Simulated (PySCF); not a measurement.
C2H5NO3, SMILES `OC=O.NC=O`.

Method: LC-wPBE/def2-SVP; geometry: GFN2-xTB; program: PySCF. The pair's geometry is semi-empirical, so its contact may be too short or too long. Without diffuse functions Rydberg states are missing, so the states' numbers hold for this basis only.

Coordinates in Å:

```
O1      -1.8178   -0.8457    0.0659
C2      -1.8719    0.4583    0.0326
O3      -0.9402    1.2146   -0.0172
H4      -0.8741   -1.1667    0.0603
H5      -2.9216    0.8003    0.0532
N6       2.2809    0.5284    0.2154
C7       1.3703   -0.2220   -0.4068
O8       0.8299   -1.1915    0.0843
H9       2.4673    0.3491    1.1906
H10      2.6193    1.3841   -0.1868
H11      1.1774    0.0979   -1.4430
```

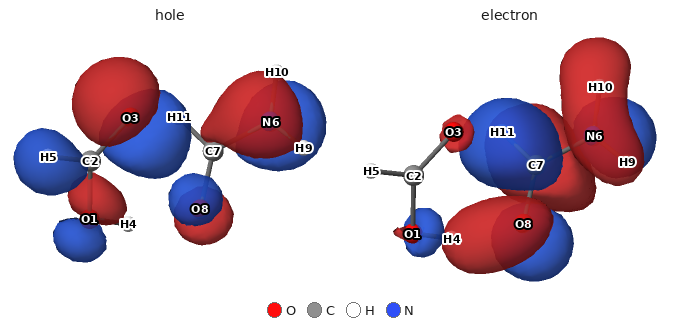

Leading natural transition orbital pair of S₄ (TDA singlet states); the surfaces enclose about 85 % of each orbital's density.

Question: Give its energy and the atoms that hole and electron lie on.

Answer: 8.79 eV (141 nm), f = 0.138 (bright); the leading pair carries 87 %; hole on O3 (43 %), N6 (22 %) and O8 (9 %), electron on C7 (38 %), O8 (20 %) and N6 (17 %); their centroids lie 1.6 Å apart. In canonical orbitals it is mainly HOMO−2 → LUMO (41 %). The HOMO–LUMO gap is 13.53 eV.

The PySCF run behind this (11 atoms in its input) took 3.7 min of wall time on one thread of Arm Neoverse V2. The host was shared, so the time is rough.
